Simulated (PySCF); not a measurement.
# C₃H₄ClNSi (SMILES N#C[SiH2]/C=C/Cl): what the fields show

```xyz
10

N    -2.7513    1.7830   -0.7505
C    -2.0869    0.9235   -0.3877
Si   -1.0089   -0.4821    0.2135
C     0.7248    0.2272    0.3647
C     1.7814   -0.3006   -0.2308
Cl    3.3745    0.3369   -0.0824
H    -1.5379   -0.8717    1.5228
H    -1.0877   -1.5444   -0.7884
H     0.8625    1.1087    0.9773
H     1.7383   -1.1758   -0.8610
```

Geometry: GFN2-xTB.

Level of theory: B3LYP/def2-SVPD, SCF density, gas phase (PySCF).

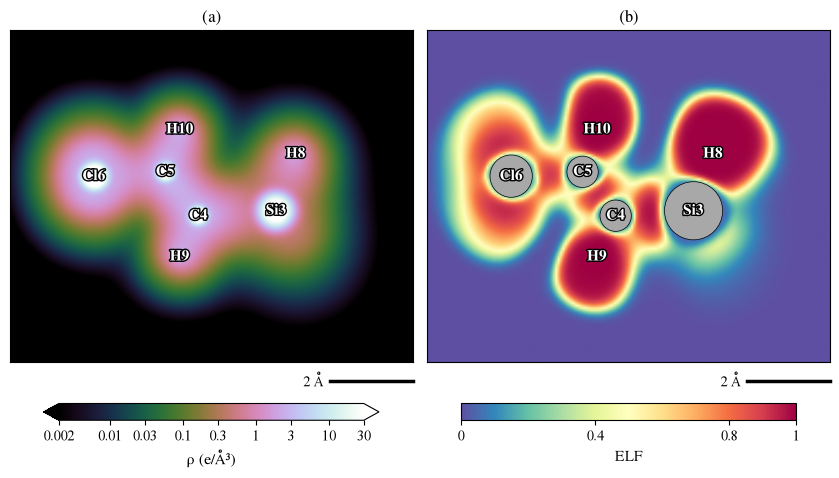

Figure 1. (a) electron density; (b) ELF on the plane of atoms C4, C5 and H10. Grey discs cover the atomic cores in the ELF map.

> Describe what can be read from this map.

- The section cuts through Si, C, Cl and H sites.
- C–C (1.32 Å): ρ at the midpoint is about 2.3 e/Å³; the ELF peaks at about 0.90 between the atoms (a multiple bond).
- C–Cl (1.72 Å): the density is about 1.5 e/Å³ at the midpoint; the ELF peaks at about 0.90 between the atoms; localised, covalent bonding.
- C–Si (1.88 Å): ρ is about 0.95 e/Å³ halfway; the ELF peaks at about 0.95 between the atoms; localised, covalent bonding.
- C–H (1.08 Å): the density is about 2.1 e/Å³ at the midpoint; the ELF climbs to about 1 towards the hydrogen, as it does in any bond to H: a covalent bond by its length.
- Si–H (1.46 Å): ρ at the midpoint is about 0.81 e/Å³; the ELF climbs to about 1 towards the hydrogen.
- The ELF also peaks beside Cl6, away from the bonds: lone-pair regions.

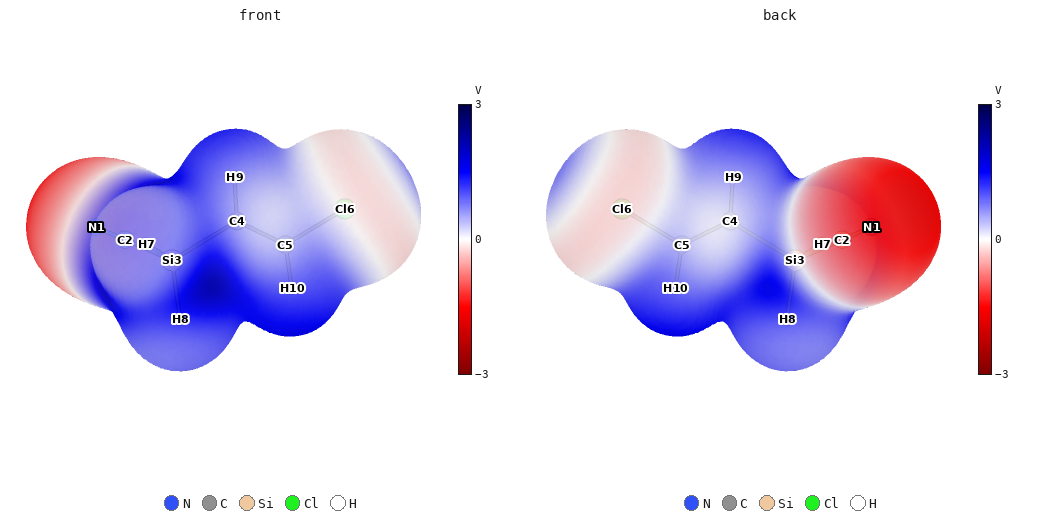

Figure 2. The electrostatic potential painted on the density surface at 0.002 e/bohr³, seen from the front and from behind; the colour scale runs from red (negative) to blue (positive).

> Where is the surface potential most negative and most positive?

The most negative region (about −1.7 V) lies over N1, the most positive (about +1.9 V) over Si3. Cl6 shows a σ-hole: about +0.7 V at the tip opposite its bond, against about −0.1 V on its flanks. N1 is a likely acceptor of a hydrogen bond.

> What dipole moment does the calculation give?

Its dipole moment is 3.58 D.

Timing: the TDDFT B3LYP/def2-SVPD run behind this (10 atoms in its input) took 37 s on one thread of Arm Neoverse N1, with a peak memory of 0.68 GiB. The host was shared with other jobs.
